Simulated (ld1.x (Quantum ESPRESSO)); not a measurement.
# Pseudopotential generation for Ge: ultrasoft, PBE

Do these settings give a usable potential? It is generated, then checked for transferability, scattering, ghosts and hardness.

Program: ld1.x (Quantum ESPRESSO) 7.5. Reference atom: PBE, scalar-relativistic, spherical and spin-unpolarised. All values are calculated.

### Step 1. The design

Typed settings, in words:

- element: germanium (Ge, Z = 32)
- type: ultrasoft
- frozen core: [Ne]
- valence charge: 22
- reference configuration: 3s2 3p6 3d10 4s2 4p2
- partial waves: 3s (bound): rcut 1.10, rcutus 1.20 bohr; 4s (bound): rcut 1.10, rcutus 1.20 bohr; 3p (bound): rcut 0.90, rcutus 1.10 bohr; 4p (bound): rcut 0.90, rcutus 1.10 bohr; 3d (bound): rcut 1.00, rcutus 1.30 bohr; 3d channel at 0.85 Ry: rcut 1.00, rcutus 1.30 bohr
- local potential: all-electron potential smoothed inside 1.05 bohr (lloc = -1)
- core correction: a·sin(br)/r model core, default radius (core density twice the valence density)
- augmentation charge: PSQ, radius 0.95 bohr

The nodes and maxima of the atom's own shells, from an earlier all-electron run, set the scale for the radii.

All-electron outer shells of the reference configuration (PBE, scalar-relativistic, ld1.x):

```
shell  level (eV)  outermost node (bohr)  outermost maximum (bohr)
   2s    -1371.79                   0.06                      0.18
   2p    -1198.71                      –                      0.14
   3s     -168.49                   0.26                      0.54
   3p     -115.62                   0.23                      0.54
   3d      -29.31                      –                      0.50
   4s      -11.73                   0.77                      1.75
   4p       -3.90                   0.82                      2.22
```

### Step 2. The generation run

Input file Ge.in:

```
 &input
   title='Ge', zed=32., rel=1, dft='PBE', iswitch=3,
   config='[Ar] 3d10 4s2 4p2',
   nld=3, rlderiv=1.40, eminld=-14.0, emaxld=5.0, deld=0.04
 /
 &inputp
   pseudotype=3, tm=.true., lloc=-1, rcloc=1.05,
   nlcc=.true.,
   which_augfun='PSQ', rmatch_augfun=0.95,
   file_pseudopw='Ge.UPF', file_wfcaegen='ae.wfc', file_wfcncgen='nc.wfc', file_beta='beta', file_chi='chi', file_wfcusgen='us.wfc'
 /
6
3S  1  0   2.00   0.00  1.10  1.20  0.0
4S  2  0   2.00   0.00  1.10  1.20  0.0
3P  2  1   6.00   0.00  0.90  1.10  0.0
4P  3  1   2.00   0.00  0.90  1.10  0.0
3D  3  2  10.00   0.00  1.00  1.30  0.0
3D  3  2   0.00   0.85  1.00  1.30  0.0
 &test
   configts(1)='3s2 3p6 3d10 4s2 4p2'
 /
```

Command:

```console
ld1.x < Ge.in > Ge.out
```

The output, Ge.out (without the banner and most projector matrices):

```text
     Program LD1 v.7.5
     --------------------------- All-electron run ----------------------------

     Ge
     scalar relativistic calculation

     atomic number is 32.00
     dft =PBE   lsd =0 sic =0 latt =0  beta=0.20 tr2=1.0E-14
     Exchange-correlation= PBE
                           (   1   4   3   4   0   0   0)
     mesh =1207 r(mesh) = 100.41023 a.u. xmin = -7.00 dx = 0.01250
     1 Ry =  13.60569312 eV, c = 137.03599908

     n l     nl                  e(Ry)          e(Ha)          e(eV)
     1 0     1S 1( 2.00)      -805.6314      -402.8157    -10961.1741
     2 0     2S 1( 2.00)      -100.8250       -50.4125     -1371.7939
     2 1     2P 1( 6.00)       -88.1036       -44.0518     -1198.7111
     3 0     3S 1( 2.00)       -12.3839        -6.1919      -168.4909
     3 1     3P 1( 6.00)        -8.4979        -4.2490      -115.6205
     3 2     3D 1(10.00)        -2.1543        -1.0772       -29.3109
     4 0     4S 1( 2.00)        -0.8622        -0.4311       -11.7311
     4 1     4P 1( 2.00)        -0.2863        -0.1431        -3.8953

     final scf error:  3.0E-15 reached in  36 iterations

     Etot =   -4197.669992 Ry,   -2098.834996 Ha,  -57112.209742 eV

     Ekin =    4273.695468 Ry,    2136.847734 Ha,   58146.589038 eV
     Encl =  -10116.689522 Ry,   -5058.344761 Ha, -137644.573051 eV
     Eh   =    1804.321722 Ry,     902.160861 Ha,   24549.047641 eV
     Exc  =    -158.997660 Ry,     -79.498830 Ha,   -2163.273369 eV

     normalization and overlap integrals

     s(1S/1S) =  1.000000  <r> =   0.0470  <r2> =    0.0030  r(max) =   0.0309
     s(2S/2S) =  1.000000  <r> =   0.2100  <r2> =    0.0520  r(max) =   0.1754
     s(2P/2P) =  1.000000  <r> =   0.1837  <r2> =    0.0414  r(max) =   0.1418
     s(3S/3S) =  1.000000  <r> =   0.6242  <r2> =    0.4495  r(max) =   0.5402
     s(3P/3P) =  1.000000  <r> =   0.6470  <r2> =    0.4929  r(max) =   0.5402
     s(3D/3D) =  1.000000  <r> =   0.7365  <r2> =    0.6969  r(max) =   0.5012
     s(4S/4S) =  1.000000  <r> =   2.1162  <r2> =    5.1841  r(max) =   1.7494
     s(4P/4P) =  1.000000  <r> =   2.8993  <r2> =   10.0650  r(max) =   2.2184

     ------------------------ End of All-electron run ------------------------

     --------------------- Generating US pseudopotential ---------------------

      Generating local potential from pseudized AE potential:
      Matching radius rcloc =   1.0500

      Local pseudo, rcloc= 1.061 Estimated cut-off energy=    21.90 Ry

      Computing core charge for nlcc:

       r > 0.28 : true rho core
       r < 0.28 : rho core = a sin(br)/r    a= 111.55  b=   9.27

      Integrated core pseudo-charge :   4.73
      Wfc-us  3S rcutus= 1.202  Estimated cut-off energy=    38.88 Ry
      Wfc-us  4S rcutus= 1.202  Estimated cut-off energy=    80.44 Ry
      Wfc-us  3P rcutus= 1.088  Estimated cut-off energy=    71.56 Ry
      Wfc-us  4P rcutus= 1.088  Estimated cut-off energy=   134.58 Ry
      Wfc-us  3D rcutus= 1.296  Estimated cut-off energy=    70.62 Ry
      Wfc-us  3D rcutus= 1.296  Estimated cut-off energy=   126.06 Ry

     Q pseudized with Bessel functions
     Expected ecutrho=     455.0927 due to l1=  2   l2=  2

     ------------------- End of pseudopotential generation -------------------

     [... the all-electron block is printed once more ...]


     Computing logarithmic derivative in   1.40570
     Computing logarithmic derivative in   1.40570
     Computing the partial wave expansion
     R is outside the sphere for l=    0 j= 0.00
     R is outside the sphere for l=    0 j= 0.00
     R is outside the sphere for l=    1 j= 0.00
     R is outside the sphere for l=    1 j= 0.00
     R is outside the sphere for l=    2 j= 0.00
     R is outside the sphere for l=    2 j= 0.00

     ---------------------- Testing the pseudopotential ----------------------

     Ge
     scalar relativistic calculation

     atomic number is 32.00   valence charge is 22.00
     dft =PBE   lsd =0 sic =0 latt =0  beta=0.20 tr2=1.0E-14
     mesh =1207 r(mesh) = 100.41023 xmin = -7.00 dx = 0.01250

     n l     nl             e AE (Ry)        e PS (Ry)    De AE-PS (Ry)
     1 0     3S   1( 2.00)      -12.38385      -12.38366       -0.00019
     2 1     3P   1( 6.00)       -8.49795       -8.49777       -0.00018
     3 2     3D   1(10.00)       -2.15431       -2.15415       -0.00016
     2 0     4S   1( 2.00)       -0.86222       -0.86219       -0.00003
     3 1     4P   1( 2.00)       -0.28630       -0.28627       -0.00003

     eps = 8.4E-15  iter =  7

     Etot =   -4197.669992 Ry,   -2098.834996 Ha,  -57112.209742 eV
     Etotps =  -603.298037 Ry,    -301.649018 Ha,   -8208.287948 eV

     Ekin =     125.936120 Ry,      62.968060 Ha,    1713.448196 eV
     Encl =   -1219.397891 Ry,    -609.698946 Ha,  -16590.753503 eV
     Ehrt =     493.566837 Ry,     246.783419 Ha,    6715.318923 eV
     Ecxc =     -76.357719 Ry,     -38.178860 Ha,   -1038.899697 eV
     (Ecc =     -23.776189 Ry,     -11.888095 Ha,    -323.491537 eV)
     Epseu=      72.954617 Ry,      36.477309 Ha,     992.598133 eV

     ---------------------- End of pseudopotential test ----------------------
```

Wall time 2.7 s (1 thread of Neoverse-V1, shared host). This counts the later configuration tests of the new file too.

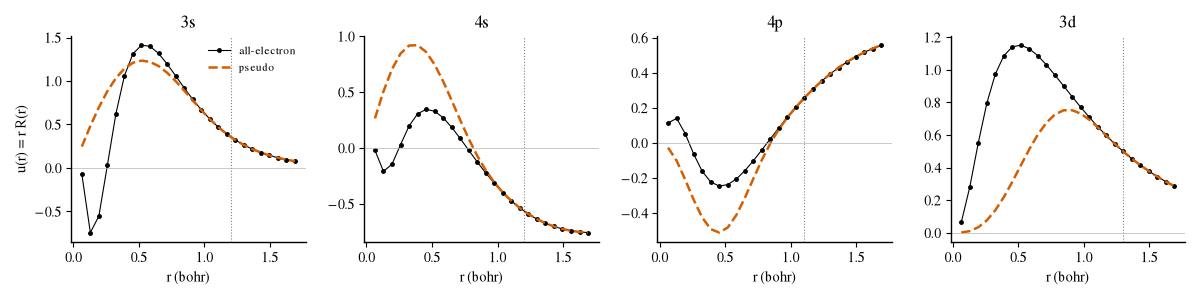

Bound waves of the atom and their pseudo partners (3s, 4s, 4p, 3d), with the matching radii dotted. The curves join 26 sampled radii, too few to resolve the innermost nodes.

### Step 3. Configuration tests

Input file Ge.test.in:

```
 &input
   title='Ge', zed=32., rel=1, dft='PBE', iswitch=2,
   config='[Ar] 3d10 4s2 4p2'
 /
 &test
   file_pseudo='Ge.UPF', nconf=8,
   configts(1)='3s2 3p6 3d10 4s2 4p2',
   configts(2)='3s2 3p6 3d10 4s2 4p1',
   configts(3)='3s2 3p6 3d10 4s2 4p0',
   configts(4)='3s2 3p6 3d10 4s1 4p0',
   configts(5)='3s1 3p6 3d10 4s2 4p2',
   configts(6)='3s2 3p6 3d10 4s0 4p4',
   configts(7)='3s2 3p6 3d10 4s2 4p2.3',
   configts(8)='3s2 3p6 3d9 4s2 4p2'
 /
```

Command:

```console
ld1.x < Ge.test.in > Ge.test.out
```

Ge.test.out, the pseudopotential blocks:

```text
     ---------------------- Testing the pseudopotential ----------------------

     Ge
     scalar relativistic calculation

     atomic number is 32.00   valence charge is 22.00
     dft =PBE   lsd =0 sic =0 latt =0  beta=0.20 tr2=1.0E-14
     mesh =1207 r(mesh) = 100.41023 xmin = -7.00 dx = 0.01250

     n l     nl             e AE (Ry)        e PS (Ry)    De AE-PS (Ry)
     1 0     3S   1( 2.00)      -12.38385      -12.38366       -0.00019
     2 1     3P   1( 6.00)       -8.49795       -8.49777       -0.00018
     3 2     3D   1(10.00)       -2.15431       -2.15415       -0.00016
     2 0     4S   1( 2.00)       -0.86222       -0.86219       -0.00003
     3 1     4P   1( 2.00)       -0.28630       -0.28627       -0.00003

     eps = 8.4E-15  iter =  7

     Etot =   -4197.669992 Ry,   -2098.834996 Ha,  -57112.209742 eV
     Etotps =  -603.298037 Ry,    -301.649018 Ha,   -8208.287948 eV

     Ekin =     125.936120 Ry,      62.968060 Ha,    1713.448196 eV
     Encl =   -1219.397891 Ry,    -609.698946 Ha,  -16590.753503 eV
     Ehrt =     493.566837 Ry,     246.783419 Ha,    6715.318923 eV
     Ecxc =     -76.357719 Ry,     -38.178860 Ha,   -1038.899697 eV
     (Ecc =     -23.776189 Ry,     -11.888095 Ha,    -323.491537 eV)
     Epseu=      72.954617 Ry,      36.477309 Ha,     992.598133 eV

     ---------------------- End of pseudopotential test ----------------------

     ---------------------- Testing the pseudopotential ----------------------

     Ge
     [...]
     n l     nl             e AE (Ry)        e PS (Ry)    De AE-PS (Ry)
     1 0     3S   1( 2.00)      -13.04723      -13.04802        0.00079
     2 1     3P   1( 6.00)       -9.16139       -9.16564        0.00425
     3 2     3D   1(10.00)       -2.81637       -2.81691        0.00055
     2 0     4S   1( 2.00)       -1.45956       -1.45923       -0.00033
     3 1     4P   1( 1.00)       -0.82628       -0.82677        0.00049

     eps = 9.8E-15  iter = 10

     Etot =   -4197.122869 Ry,   -2098.561434 Ha,  -57104.765750 eV
     Etotps =  -602.750693 Ry,    -301.375347 Ha,   -8200.840964 eV
     dEtot_ae =       0.547123 Ry
     dEtot_ps =       0.547343 Ry,   Delta E=      -0.000220 Ry

     [...]
     ---------------------- End of pseudopotential test ----------------------

     ---------------------- Testing the pseudopotential ----------------------

     Ge
     [...]
     n l     nl             e AE (Ry)        e PS (Ry)    De AE-PS (Ry)
     1 0     3S   1( 2.00)      -13.85029      -13.85461        0.00432
     2 1     3P   1( 6.00)       -9.96437       -9.97921        0.01483  !
     3 2     3D   1(10.00)       -3.61570       -3.61917        0.00347
     2 0     4S   1( 2.00)       -2.14976       -2.14963       -0.00014
     3 1     4P   1( 0.00)       -1.45571       -1.45862        0.00290

     eps = 8.3E-15  iter =  9

     Etot =   -4195.988126 Ry,   -2097.994063 Ha,  -57089.326796 eV
     Etotps =  -601.614348 Ry,    -300.807174 Ha,   -8185.380191 eV
     dEtot_ae =       1.681865 Ry
     dEtot_ps =       1.683689 Ry,   Delta E=      -0.001824 Ry

     [...]
     ---------------------- End of pseudopotential test ----------------------

     ---------------------- Testing the pseudopotential ----------------------

     Ge
     [...]
     n l     nl             e AE (Ry)        e PS (Ry)    De AE-PS (Ry)
     1 0     3S   1( 2.00)      -14.88343      -14.88710        0.00367
     2 1     3P   1( 6.00)      -10.99652      -11.01094        0.01441  !
     3 2     3D   1(10.00)       -4.63739       -4.64103        0.00364
     2 0     4S   1( 1.00)       -2.97339       -2.97331       -0.00008
     3 1     4P   1( 0.00)       -2.20993       -2.21376        0.00383

     eps = 8.8E-15  iter = 11

     Etot =   -4193.431031 Ry,   -2096.715516 Ha,  -57054.535744 eV
     Etotps =  -599.057089 Ry,    -299.528545 Ha,   -8150.586917 eV
     dEtot_ae =       4.238961 Ry
     dEtot_ps =       4.240948 Ry,   Delta E=      -0.001987 Ry

     [...]
     ---------------------- End of pseudopotential test ----------------------
```

4 tests gave no usable energy difference (3s1 3p6 3d10 4s2 4p2; 3s2 3p6 3d10 4s0 4p4; 3s2 3p6 3d10 4s2 4p2.3; 3s2 3p6 3d9 4s2 4p2); the test run stopped with "negative rho".

The tests as a table, with energies relative to 3s2 3p6 3d10 4s2 4p2. The frozen-core shift comes from a second all-electron run, not shown, with the core orbitals held at their reference shape; it is that run's ΔE less the relaxed one.

```csv
valence configuration,charge,ΔE all-electron (eV),error AE − PS (meV),frozen-core shift (meV)
3s2 3p6 3d10 4s2 4p1,+1,7.444,-3.0,+0.6
3s2 3p6 3d10 4s2 4p0,+2,22.883,-25,+1.9
3s2 3p6 3d10 4s1 4p0,+3,57.674,-27,+4.6
```

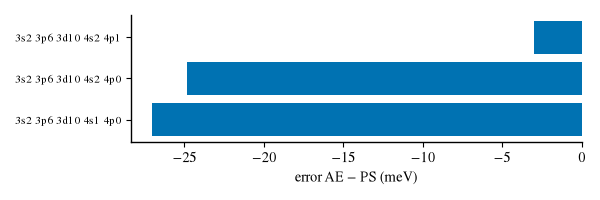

Error of the potential in each test configuration.

### Step 4. Logarithmic derivatives

Taken from the files of the generation run. The phase is arctan(r·u′/u) with u = r·R, unwrapped, with energies in Ry. A pole is an energy at which the radial function vanishes at the test radius. The pseudo phase is shifted by a multiple of π to meet the all-electron one at the reference energy. Levels narrower than the energy grid can be missing from the poles. Left out: s, where the overlap operator is not positive , so their phases aren't trusted. The last column is the largest difference on the grid between −1 and +1 Ry.

```tsv
channel	radius (bohr)	reference (Ry)	poles AE	poles PS	window around the reference with phases within 0.05 rad (Ry)	largest difference near zero (rad)
p	1.41	-0.29	-8.13	-8.13	the whole range	0.001
d	1.41	-2.15	-1.43	-1.43	the whole range	0.000
```

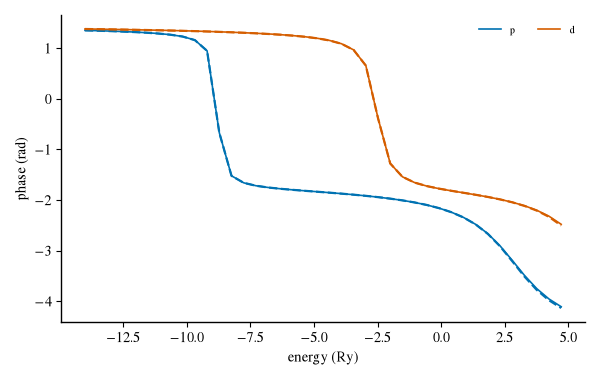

Phases by channel: all-electron solid, pseudo dashed.

### Step 5. Cutoff and ghost test in a Bessel basis

This step uses the generator's waves and projectors in a separate script. Basis: spherical Bessel functions vanishing at 20 bohr, q² up to the cutoff; potential fixed at the reference.

No cutoffs are read. The overlap operator is not positive in s (lowest eigenvalue -0.019), so the test is not defined there. The ghost test is not conclusive.

### Step 6. Results

| quantity | value |
| --- | --- |
| cutoffs | not determined |
| bound ghosts | not determined |
| largest test error (AE − PS) | -27 meV, for 3s2 3p6 3d10 4s1 4p0 (4 tests unsolved) |
| largest phase difference near zero energy, channels read | 0.001 rad |
| lowest eigenvalue of the overlap (Bessel basis) | -0.019 (s) |
| density cutoff estimated by the generator | 455 Ry |

The overlap operator is not positive definite in s, so a plane-wave run would break down once the basis is large enough. The worst unpolarised test, 3s2 3p6 3d10 4s1 4p0, is off by 27 meV on 57.7 eV; by total energies transferability rates as fair where solved. That test lies far up in energy; among those under 40 eV, nearer to bonding, the largest error is 25 meV. Freezing the core alone would shift it much less, so the error comes from the pseudisation. The test run broke off, so later configurations gave nothing; the verdict rests on few tests. No cutoffs are read. Ghosts could not be judged. Near zero energy the phases of the channels with partial waves that could be evaluated agree within 0.001 rad. These are tests on the free atom; a crystal test is still owed.
